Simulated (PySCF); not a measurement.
**UPBE/STO-3G run of C2H6NSi (SMILES C/N=C\[SiH2])**

What is the vertical ionisation energy of C2H6NSi at UPBE/STO-3G? The job is set up through a Python script.

The calculation is run with PySCF 2.14.0.

## (1) Starting point

C2H6NSi has 10 atoms, charge 0, and is taken as a doublet. As SMILES, `C/N=C\[SiH2]`. Geometry: relaxed at GFN2-xTB.

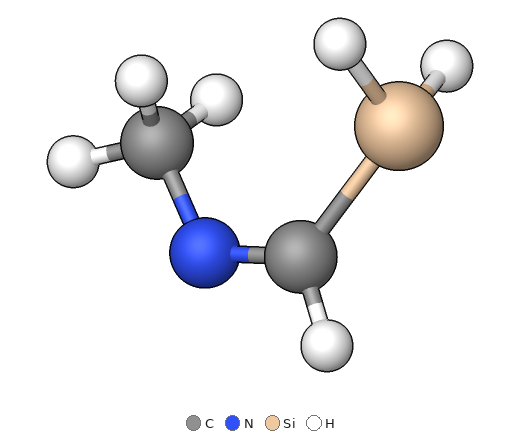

Viewed from a chosen angle; carbon grey, nitrogen blue, silicon light orange, hydrogen white.

## (2) A single-point energy at UPBE/STO-3G

Input file job.py:

```python
from pyscf import gto, dft

mol = gto.M(
    atom='''
C     -0.952850     0.728870    -0.676740
N     -1.073990    -0.630350    -0.239180
C     -0.139120    -1.207530     0.377320
Si     1.552800    -0.463030     0.840220
H     -0.757760     1.407510     0.158730
H     -1.891370     1.011790    -1.153050
H     -0.139780     0.845300    -1.398480
H     -0.362560    -2.236250     0.650530
H      1.428720     0.647960     1.777470
H      2.335910    -0.104290    -0.336820
''',
    max_memory=1860,
    spin=1,
    basis='sto-3g',
    verbose=3,
    charge=0,
)

ks = dft.UKS(mol)
ks.xc = 'pbe'
ks.conv_tol = 1e-10
ks.grids.level = 4
ks.kernel()
if not ks.converged:
    ks = ks.newton().run(ks.mo_coeff, ks.mo_occ)

e_final = ks.e_tot
print('E(%s) = %.9f' % ('PBE', e_final))
```

The run is started by

```
OMP_NUM_THREADS=1 python job.py
```

Standard output:

```text
converged SCF energy = -418.586233297257  <S^2> = 0.75111791  2S+1 = 2.0011176
E(PBE) = -418.586233297
```

It took 11 s on 1 thread of Arm Neoverse V1, shared host; peak memory 0.26 GiB.

## (3) The singlet cation

Input file input.py:

```python
from pyscf import gto, dft

mol = gto.M(
    atom='''
C   -0.952850   0.728870  -0.676740
N   -1.073990  -0.630350  -0.239180
C   -0.139120  -1.207530   0.377320
Si   1.552800  -0.463030   0.840220
H   -0.757760   1.407510   0.158730
H   -1.891370   1.011790  -1.153050
H   -0.139780   0.845300  -1.398480
H   -0.362560  -2.236250   0.650530
H    1.428720   0.647960   1.777470
H    2.335910  -0.104290  -0.336820
''',
    basis='sto-3g',
    max_memory=1860,
    verbose=3,
    charge=1,
)

mf = dft.RKS(mol)
mf.xc = 'pbe'
mf.conv_tol = 1e-10
mf.grids.level = 4
mf.kernel()
if not mf.converged:
    mf = mf.newton().run(mf.mo_coeff, mf.mo_occ)

energy = mf.e_tot
print('E = %.10f Eh' % energy)
```

The run is started by

```
OMP_NUM_THREADS=1 python input.py
```

Standard output:

```text
converged SCF energy = -418.383557469789
E = -418.3835574698 Eh
```

Wall time 6.6 s (1 thread of Arm Neoverse V1, shared host); peak memory 0.24 GiB.

## (4) What came out

Level: UPBE/STO-3G.

```
                                           quantity          value
                      doublet C2H6NSi: total energy  -418.58623 Eh
                     doublet C2H6NSi: dipole moment         1.45 D
doublet C2H6NSi: HOMO energy (highest over α and β)       -1.59 eV
 doublet C2H6NSi: LUMO energy (lowest over α and β)        0.44 eV
                              doublet C2H6NSi: ⟨S²⟩          0.751
                       singlet cation: total energy  -418.38356 Eh
                        singlet cation: HOMO energy      -10.28 eV
                        singlet cation: LUMO energy       -9.18 eV
                      singlet cation: HOMO–LUMO gap        1.10 eV
 vertical ionisation energy (to the singlet cation)       5.515 eV
```

What this shows: The vertical ionisation energy comes to 5.52 eV (532 kJ/mol). Only the singlet of the ionised species was computed; a triplet could lie lower. In a minimal basis such a difference can be off by several eV, whatever the method. Mulliken charges (doublet C2H6NSi) run from -0.22 on N2 to +0.39 on Si4. Mulliken charges (singlet cation) run from -0.19 on C1 to +0.78 on Si4; they depend strongly on the basis.
